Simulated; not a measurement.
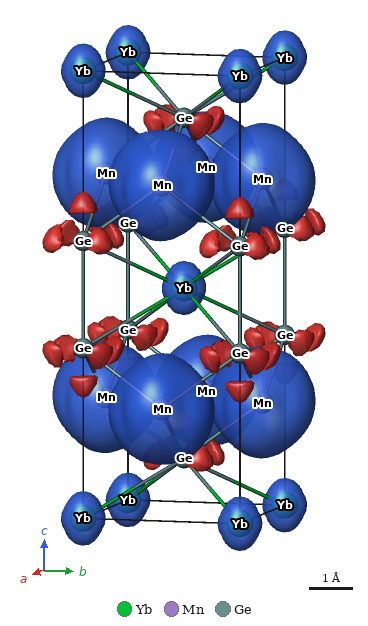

The picture shows: YbMn2Ge2. Isosurfaces of the spin density at +0.02 (blue) and −0.02 e/Å³ (red), seen slightly off an axis. Sticks mark near contacts.

Space group I4/mmm; a generated structure, not necessarily the stable one; no Hubbard U on the f states and no spin–orbit coupling; spin-polarised.

All numbers below come from DFT PBEsol, scalar-relativistic, plane waves, PAW.

In a PAW calculation such maps are meaningful between the atoms, not at the nuclei.

> Where is the spin, and how is it ordered?

The spin density sits on Mn: +2.0 μB (×4) in one cell of 10 atoms, with smaller moments on other sites: Ge (up to −0.06 μB): parallel moments (a ferromagnetic arrangement) in this solution. The cell of the calculation (5 atoms) carries 4.0 μB of net spin moment.

Time and hardware: the PBEsol cell relaxation behind this (5 atoms in its input) took 48 s of wall time on 8 threads of Intel Xeon 6975P-C (Granite Rapids), with a peak memory of 1.4 GiB. The host was shared, so the time is rough. The program was a development build.
